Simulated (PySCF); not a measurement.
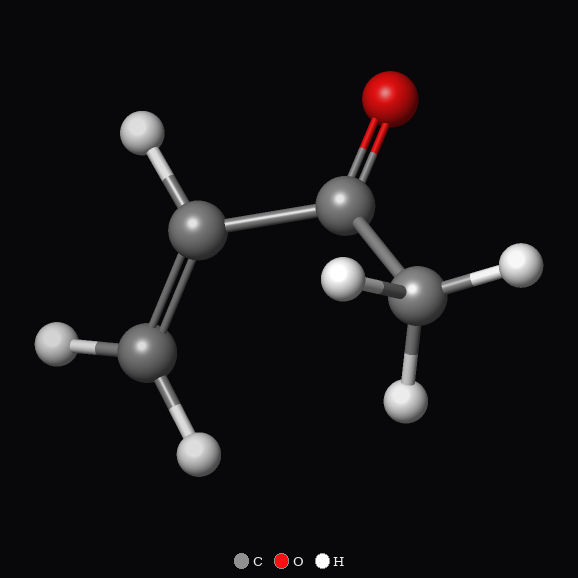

Geometry: a frame of a GFN2-xTB molecular-dynamics simulation, not a minimum. Level of theory: PBE0/def2-SVPD, gas phase (PySCF 2.14.0). Excitations: vertical, linear response.

What does the calculation give?

The species is C4H6O (`C=CC(C)=O`).
- dipole moment: 2.84 D
- HOMO energy (Kohn–Sham orbital): −7.35 eV
- LUMO energy (Kohn–Sham orbital): −1.48 eV
- HOMO–LUMO gap: 5.87 eV
- mean static polarisability: 54.1 bohr³
- lowest vertical singlet excitation: 4.07 eV
- its oscillator strength: 0.008
- brightest of the 5 lowest singlets: 6.29 eV
- its oscillator strength: 0.23

The TDDFT PBE0/def2-SVPD run behind this (11 atoms in its input) took 20 s of wall time on one thread of Arm Neoverse N1, with a peak memory of 0.63 GiB. The host was shared with other jobs.
